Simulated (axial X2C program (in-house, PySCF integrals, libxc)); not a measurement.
## Relativistic diatomic calculation, with input and output: AtSb

AtSb. The reference is closed-shell AtSb; the roots are vertical excitation energies. The distance is the PBE0 minimum at charge 0. Computed at this level: EOM-EE-CCSD, two-component X2C with atomic mean-field Coulomb and Gaunt terms, At dyall-acv3z, Sb dyall-acv3z (cores contracted) (axial X2C program (in-house, PySCF integrals, libxc)).

### Summary

| quantity | value |
| --- | --- |
| outcome | converged |
| HF energy of the reference AtSb | −29353.71588 hartree |
| MP2 energy of the reference AtSb | −29353.93485 hartree |
| CCSD energy of the reference AtSb (with the MP2 share of the virtual spinors left out of the coupled-cluster step) | −29353.96631 hartree |
| CCSD(T) energy of the reference AtSb | −29353.97778 hartree |
| T1 diagnostic (spinor form; for a closed shell √2 times the usual value) | 0.027 |
| hardware | 1 thread of Arm Neoverse V2, 128 GiB of memory available, shared host |
| wall time | 41 s |
| peak memory | 0.87 GiB |

### The input
```
{"zs": [85, 51], "q": 0, "bas": ["dyall-acv3z", "dyall-acv3z"], "r0": 2.87, "eom": "ee", "thr": -1.0, "nmax": 88}
```

The line is the task of a batch: nuclear charges, charge, bases, a first guess of the distance and further settings. This report covers the levels named above. The log is that of the reference distance 2.815 Å.

The run was one of a batch that the task file lists, launched with:
```bash
python <driver script> task.json out
```

### Log
```
two-component X2C + atomic mean field  HF
basis functions 304  fitting functions 1619  grid points 5802
iter        total energy     max residual
   1     -29348.529632590     1.09e+02
   2     -29350.034958685     9.97e+01
   3     -29351.181090777     8.52e+01
   4     -29352.291342847     6.16e+01
   5     -29353.531988520     1.42e+01
   6     -29353.663502478     2.20e+00
   7     -29353.703878145     6.60e-01
   8     -29353.713285987     7.66e-01
   9     -29353.715411341     2.04e-01
  10     -29353.715789662     1.25e-01
  11     -29353.715856352     4.14e-02
  12     -29353.715872541     3.06e-02
  13     -29353.715875815     1.21e-02
  14     -29353.715876524     6.61e-03
  15     -29353.715876703     3.73e-03
  16     -29353.715876742     1.57e-03
  17     -29353.715876752     5.13e-04
  18     -29353.715876756     4.97e-04
  19     -29353.715876757     1.31e-04
  20     -29353.715876757     1.77e-04
  21     -29353.715876758     9.02e-05
  22     -29353.715876758     3.80e-05
  23     -29353.715876758     1.87e-05
  24     -29353.715876758     4.42e-06
  25     -29353.715876758     2.65e-06
  26     -29353.715876758     1.94e-06
converged
one-electron -41727.22258134  Coulomb 12169.51590246  exact exchange -584.17737920  xc functional 0.00000000  nuclear repulsion 814.91410634  atomic mean-field constant -26.74592501
correlated 12  virtual 356  natural virtual 88  E(MP2) -0.218970372  MP2 remainder -0.033733951
iter   CCSD correlation   residual
   1     -0.203173698   1.57e-01
   2     -0.211603171   8.56e-02
   3     -0.214733912   5.65e-02
   4     -0.215846910   3.69e-02
   5     -0.216502028   1.76e-02
   6     -0.216617796   7.77e-03
   7     -0.216675599   3.46e-03
   8     -0.216694264   1.51e-03
   9     -0.216690226   5.98e-04
  10     -0.216693891   2.24e-04
  11     -0.216693445   9.49e-05
  12     -0.216694469   4.29e-05
  13     -0.216694451   2.06e-05
  14     -0.216694548   1.06e-05
  15     -0.216694633   5.85e-06
  16     -0.216694691   3.42e-06
  17     -0.216694743   1.74e-06
  18     -0.216694766   8.59e-07
  19     -0.216694776   4.51e-07
(T) -0.011476606079663887  T1 0.0269  D1 0.0581  max T2 0.238
EOM-EE-CCSD roots
2*Omega      energy/Eh   energy/eV  one-particle weight
    0       0.08534569      2.3224      0.932
    0       0.08707962      2.3696      0.837
    0       0.09708345      2.6418      0.230
    0       0.10316701      2.8073      0.905
    0       0.13093571      3.5629      0.621
    2       0.00162249      0.0442      0.961
    2       0.09273776      2.5235      0.921
    2       0.12033498      3.2745      0.912
    2       0.13893043      3.7805      0.852
    4       0.02732618      0.7436      0.958
    4       0.11546986      3.1421      0.928
    4       0.13483001      3.6689      0.803
    6       0.10374649      2.8231      0.907
```

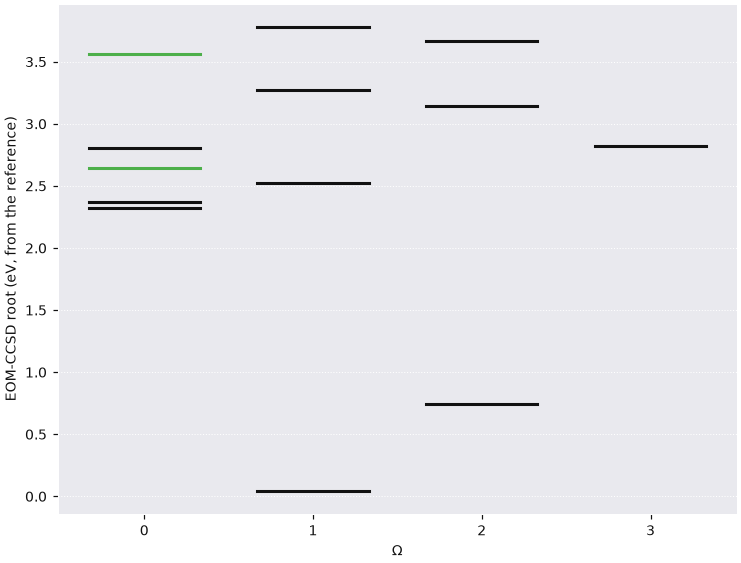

Figure 1. EOM-CCSD roots by Ω at 2.81 Å; roots whose one-particle weight is under 0.8 have the second colour. The lowest has Ω = 1 and lies at 0.044 eV, with one-particle weight 0.96. 2 of the 13 roots are less well described at this level.
